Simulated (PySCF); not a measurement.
## Electronic structure of C$_{3}$H$_{9}$AsSi (SMILES [AsH2][SiH2]C1CC1) in real space

Input file:

```
{"job": {"kind": "uv", "xc": "PBE0", "basis": "def2-SVPD", "nstates": 8, "ntriplets": 3}, "charge": 0, "multiplicity": 1}
As     2.158822     0.111860    -0.791146
Si     0.715852    -1.079082     0.594661
C     -0.977260    -0.247402     0.500830
C     -1.052806     1.225552     0.224407
C     -1.456321     0.253289    -0.831248
H      2.659583     0.967892     0.335154
H      3.284680    -0.842840    -0.547715
H      0.557518    -2.469918     0.129206
H      1.102849    -1.148299     2.015019
H     -1.744807    -0.641485     1.154966
H     -0.121682     1.767365     0.086051
H     -1.820668     1.809521     0.710592
H     -0.801732     0.129970    -1.687695
H     -2.504707     0.163104    -1.075171
```

Run with:

```sh
OMP_NUM_THREADS=1 python probes_run.py task.json out
```

Geometry: GFN2-xTB.

All numbers below come from PySCF, PBE0/def2-SVPD, SCF density, gas phase.

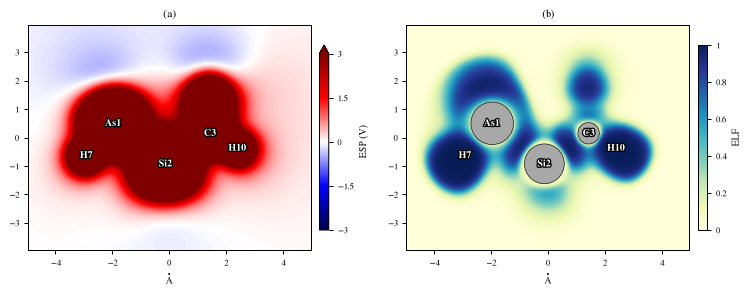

Figure 1. (a) molecular electrostatic potential; (b) electron localisation function on the plane of atoms Si2, C3 and H10. Grey discs cover the atomic cores in the ELF map.

Q: What do the fields say about this system?

A:
- The section cuts through As, Si, C and H sites.
- C–Si (1.89 Å): the ELF peaks at about 0.95 between the atoms; a covalent bond.
- Si–As (2.33 Å): the ELF peaks at about 0.95 between the atoms; a covalent bond.
- C–H (1.08 Å): the ELF climbs to about 1 towards the hydrogen, as it does in any bond to H (a covalent bond by its length).
- As–H (1.50 Å): the ELF climbs to about 1 towards the hydrogen.
- The ELF also peaks beside As1, away from the bonds: lone-pair regions.
- In this plane, outside the dense part of the molecule, the potential is most negative (−0.4 V) near C4, which lies off the plane.

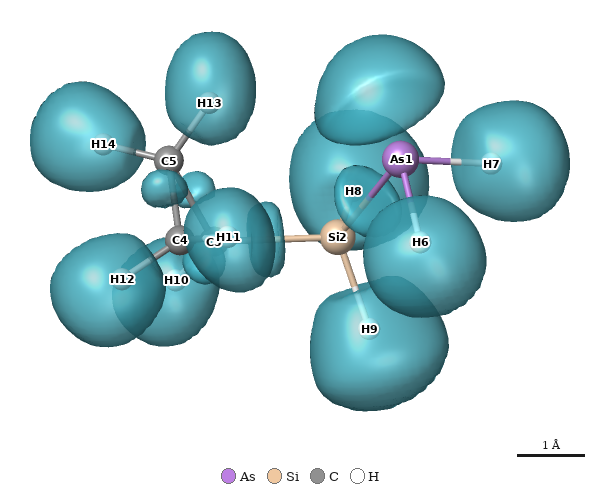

Figure 2. Isosurface of the electron localisation function at 0.85 (cyan), seen from one side. Only the valence region is drawn (cores and ρ < 0.01 e/Å³ removed).

Q: What do the ELF domains correspond to?

A: At this value the surface marks out one region between bonded As–Si atoms (shared pairs), three regions between bonded C–C atoms (shared pairs), one region between bonded C–Si atoms (shared pairs), nine regions around hydrogen nuclei and one lobe on As, pointing away from the bonds (lone pairs). Along the contacts the grid gives the following. C–C (1.49 Å): the ELF peaks at about 0.90 between the atoms; a covalent bond.

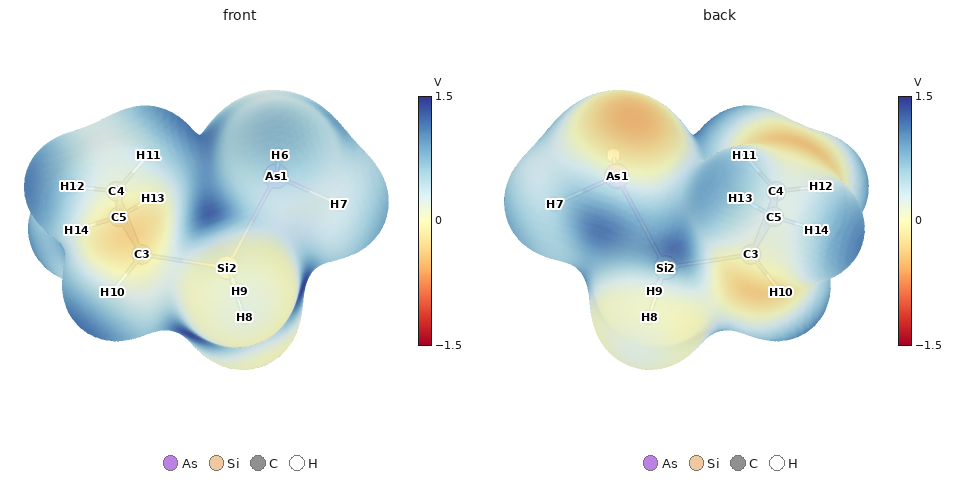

Figure 3. The electrostatic potential painted on the density surface at 0.004 e/bohr³, seen from the front and from behind; the colour scale runs from red (negative) to blue (positive).

Q: Which sites attract a positive test charge, and which a negative one?

A: A positive charge is drawn to the negative regions and a negative charge to the positive ones. The most negative region (about −0.5 V) lies over As1, the most positive (about +1.3 V) over Si2.

Q: How polar is the molecule by this calculation?

A: Its dipole moment is 0.60 D.

Cost: the TDDFT PBE0/def2-SVPD run behind this (14 atoms in its input) needed 35 s of wall time on one thread of Arm Neoverse V1, with a peak memory of 0.85 GiB. The host was shared, so the time is rough.
